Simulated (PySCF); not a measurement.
## A study: H4O4Ti, SMILES `O[Ti](O)(O)O`

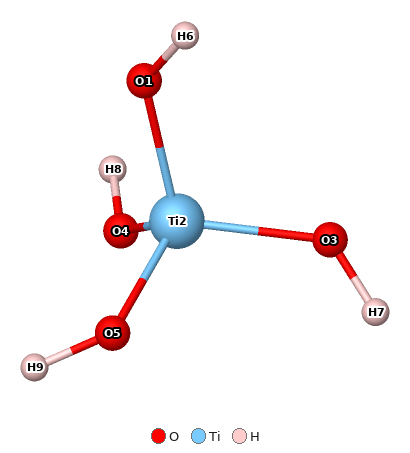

The molecule, with its atoms numbered as below. No frequency check shows the geometry to be a minimum.

Coordinates in Å:

```
O1       0.3526    1.3940    0.9680
Ti2      0.0001   -0.0000   -0.0002
O3       1.3943   -0.3524   -0.9677
O4      -1.3944    0.3524   -0.9677
O5      -0.3527   -1.3939    0.9680
H6       1.1938    1.6761    1.3379
H7       1.6793   -1.1925   -1.3378
H8      -1.6794    1.1925   -1.3378
H9      -1.1938   -1.6761    1.3379
```

## 1. Bonding charge

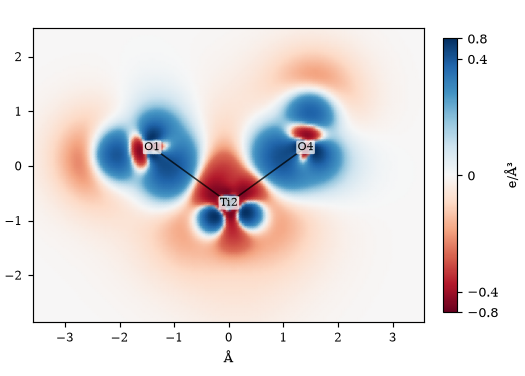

Deformation density (molecule less spherical, spin-averaged free atoms) in the plane of O1, Ti2 and O4; colour scale in e/Å³, logarithmic beyond ±0.1; blue: gain, red: loss.

PySCF calculation, PBE/def2-TZVP, gas phase; geometry: GFN2-xTB. This is a single-reference result, which may miss multireference character in this system.

**Describe the bonding that the map shows.**

O1–Ti2 and Ti2–O4: +0.17 e/Å³ at the bond critical point (bond length 1.73 Å, Mayer order 1.1). In all, 2.2 electrons gather in the regions of gain relative to the promolecule.

## 2. Bond critical points

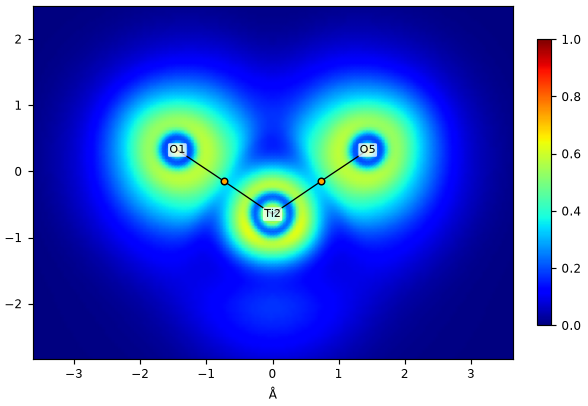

Localised orbital locator (LOL) in the plane of O1, Ti2 and O5, with bond paths and bond critical points (dots).

**What values does LOL take at the bond critical points in this plane?**

Ti2–O5 and O1–Ti2: about 0.38. Values above 0.5 mark slow, localised electrons, as in shared pairs; low values at a critical point mark a polar or closed-shell contact whose critical point lies between the shells.

## 3. Electrostatic potential

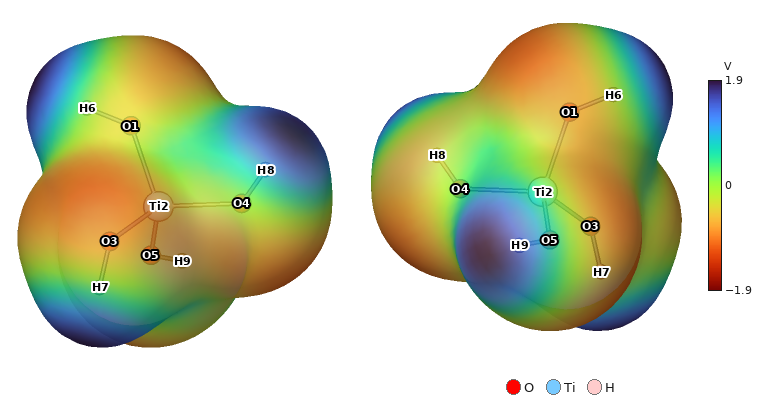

Electrostatic potential on the surface of electron density 0.001 a.u. (back view left, front view right).

**Where are the extremes of the potential on the surface?**

Highest: 1.86 V, 1.2 Å from H9, and at like points elsewhere. Lowest: −1.05 V, 1.9 Å from O1, and at like points elsewhere. The surface is sampled at points, so like sites can differ by a few per cent and only the strongest of them is named.

## 4. In an electric field

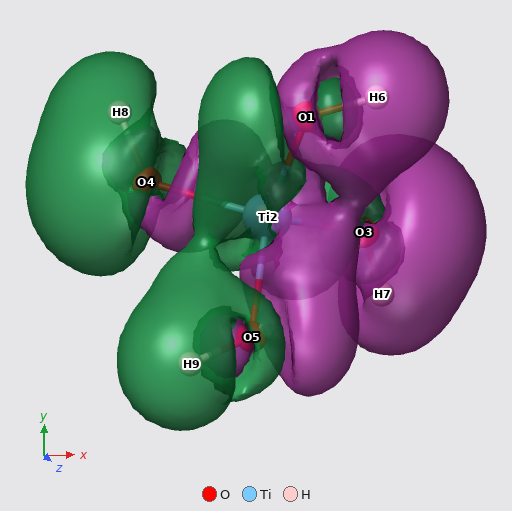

Change of the electron density in a uniform field of 0.21 V/Å, surfaces at ±0.0008 e/Å³ (green: gain, purple: loss).

Method: PBE/def2-TZVP; geometry: GFN2-xTB; program: PySCF. This is a single-reference result, which may miss multireference character in this system. A basis without diffuse functions makes polarisabilities too small.

**Along which Cartesian direction does the field point?**

Along +x: electrons gather on the −x side, against the field.

**What dipole is induced, and what polarisability does it imply?**

The induced dipole is 0.50 D (along the field); α along this axis, from the fields in both directions, is 49 bohr³ (7.3 Å³).

**Which atoms gain and lose the most charge?**

Electrons gather most on O4 (Hirshfeld charge changes by −0.009 e) and leave O3 most (+0.009 e); 0.046 electrons are displaced in all.

Of two timed runs behind this (inputs of 9 atoms), the shorter needed 14 s of wall time and the longer 35 s, on one thread of AMD EPYC 9R45 (Zen 5). The hosts were shared, so the times are rough.
